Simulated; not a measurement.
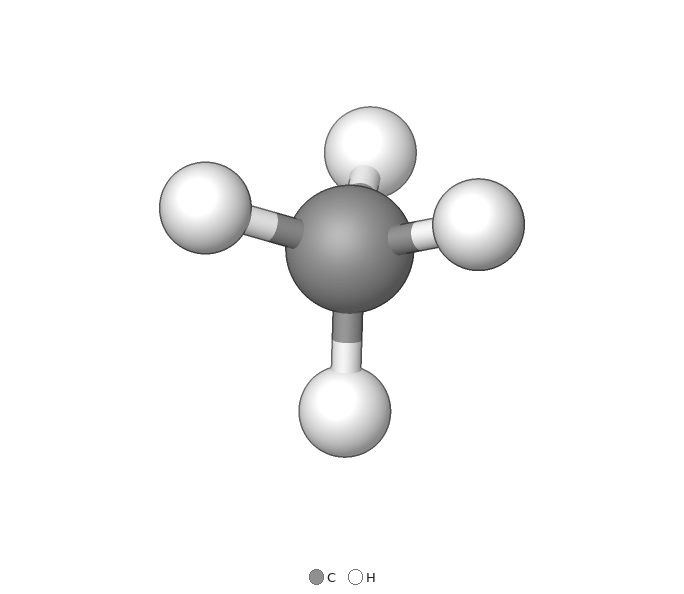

Ball-and-stick drawing of a structure. Every bond is drawn as one stick, whatever its order.

What does the picture show?

It has 5 atoms: 1 carbon and 4 hydrogen (CH₄). This geometry has Td symmetry. Coordination: 1 C tetrahedral.

The parts below concern this one geometry. Atoms keep their numbers from picture to picture. The computed structure is the end point of a PBE0-D4/def2-TZVP optimisation.

Electronic properties

Properties computed with RKS PBE0-D4/def2-TZVPP.

Predict the main results.

- HOMO energy (Kohn–Sham orbital): −10.98 eV
- LUMO energy (Kohn–Sham orbital): 1.70 eV
- HOMO–LUMO gap: 12.68 eV

Vibrations

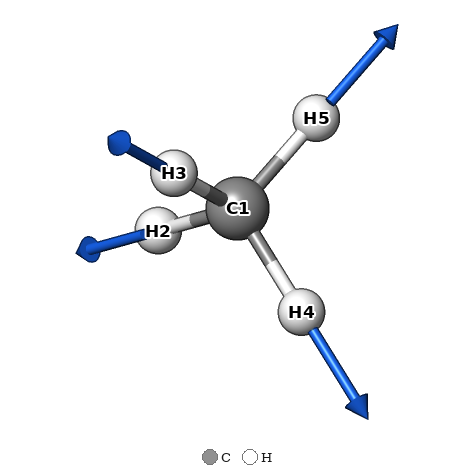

The arrows show one normal mode. Harmonic vibrations computed with RKS PBE0-D4/def2-TZVP at a stationary point of the same level.

**What kind of motion is it?**

Mostly in-phase stretching of 4 C–H bonds.

**Estimate its harmonic wavenumber.**

3048 cm⁻¹; it is mode 6 of 9 counted from the lowest.

Charges

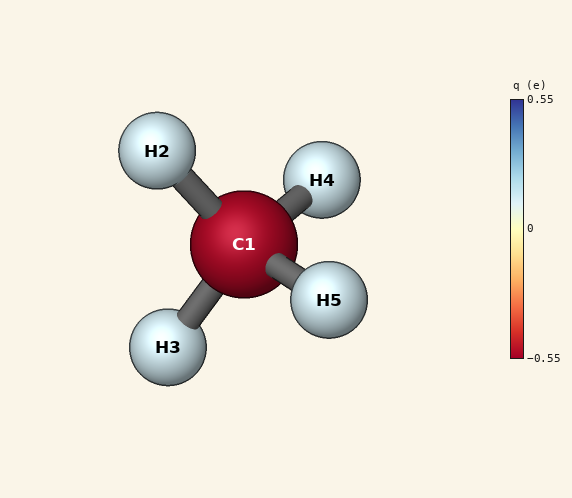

Atoms are coloured by their Mulliken charges. Method: RKS PBE0-D4/def2-TZVP.

Give the Mulliken charges atom by atom.

```json
{"atom": "C1", "value (e)": "−0.53"}
{"atom": "H2", "value (e)": "0.13"}
{"atom": "H3", "value (e)": "0.13"}
{"atom": "H4", "value (e)": "0.13"}
{"atom": "H5", "value (e)": "0.13"}
```

Thermal motion

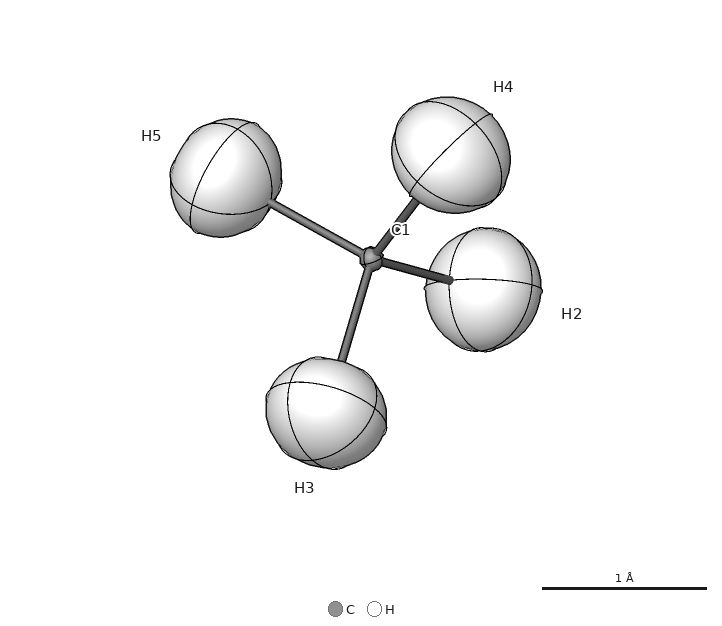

Displacement ellipsoids at the 50 % level, enlarged 3 times, from the internal vibrations of the free molecule (harmonic, no overall translation or rotation; no half-axis is drawn under 0.075 Å). Vibrations computed with RKS PBE0-D4/def2-TZVP. Temperature: 400 K.

List U_eq and the three principal root-mean-square amplitudes for each kind of atom.

| atom | U_eq (Å²) | rms amplitudes (Å) |
| --- | --- | --- |
| C1 | 0.00021 | 0.015, 0.015, 0.015 |
| H2, H3, H4, H5 | 0.0062 | 0.071, 0.082, 0.082 |

Mulliken values depend strongly on the basis set and can even reverse the polarity of a bond.

Wall time of the runs with 5 atoms in the input: PBE0-D4/def2-TZVPP, 0.25 s; PBE0-D4/def2-TZVP relaxation, 0.8 s; PBE0-D4/def2-TZVP vibrational analysis, 1.5 s. They ran on 4 threads (processor not recorded). This isn't a like-for-like benchmark. The program was a development build.
